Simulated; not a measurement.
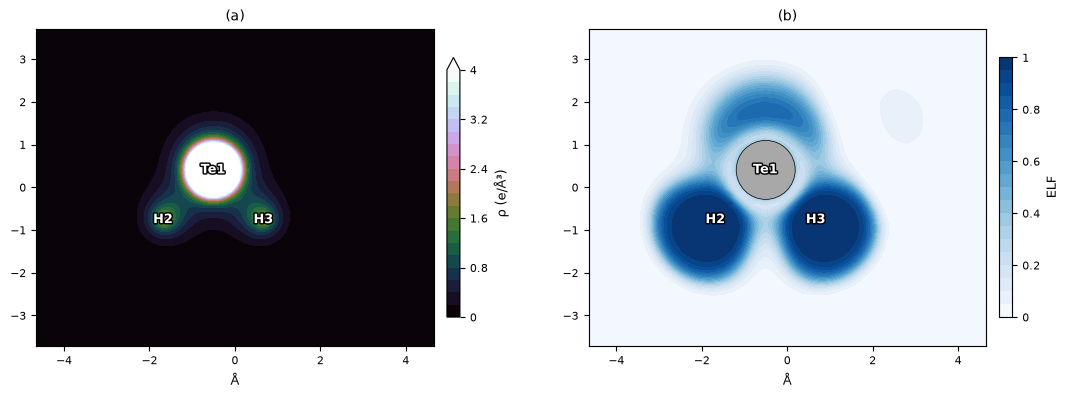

Figure 1: H$_{2}$Te···COS (SMILES [TeH2].O=C=S). (a) electron density; (b) electron localisation function on the plane of atoms H2, Te1 and H3. Grey discs cover the atomic cores in the ELF map.

Geometry: PBE0-D4/def2-TZVP; core potentials replace the inner electrons of Te.

Theory: RKS PBE0-D4/def2-TZVPPD.

Input

```
crystal:
  periodic: [false, false, false]
  atoms:
    - {symbol: Te, position_ang: [0.302191, -0.985707, -1.594663]}
    - {symbol: H, position_ang: [0.982282, -0.292306, -2.936021]}
    - {symbol: H, position_ang: [-0.963135, 0.078473, -1.670565]}
    - {symbol: O, position_ang: [-1.087971, -0.346145, 1.693893]}
    - {symbol: C, position_ang: [-0.208868, 0.322259, 2.027798]}
    - {symbol: S, position_ang: [0.975502, 1.223426, 2.479558]}
basis:
  gaussian: {orbitals: "def2-TZVPPD.json"}
hamiltonian: {xc: pbe0, dispersion: d4}
output: {orbitals: {seedname: orbitals}}
```

Run with:

```sh
dft run in.yaml --threads 4 --pin off --events-out ev --progress --plain --max-ram 9574MiB
```

What does the map show?

Answer. The section cuts through Te and H sites.
Te–H (1.66 Å): ρ is about 1.3 e/Å³ halfway; the ELF climbs to about 1 towards the hydrogen, as it does in any bond to H.
The ELF also peaks beside Te1, away from the bonds: lone-pair regions.

Time and hardware: the PBE0-D4/def2-TZVPPD run behind this (6 atoms in its input) took 1.2 s of wall time on 4 threads of Intel Xeon 6975P-C. The host was shared, and the program was a development build.
